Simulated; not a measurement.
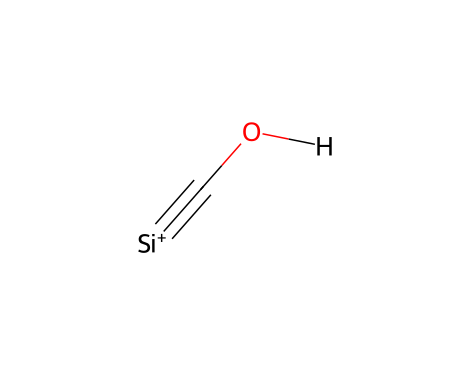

(Drawn from a calculation with the program.)

2D structure. The species has charge +1 and is a spin singlet.

> Write the SMILES.

OC#[Si+]

> Give the formula, hydrogens included.

CHOSi, charge +1.

The PBE0-D4/def2-TZVP relaxation behind this (4 atoms in its input) took 9 s of wall time on 2 threads of Arm Neoverse V2. The host was shared with other jobs. The program was a development build.
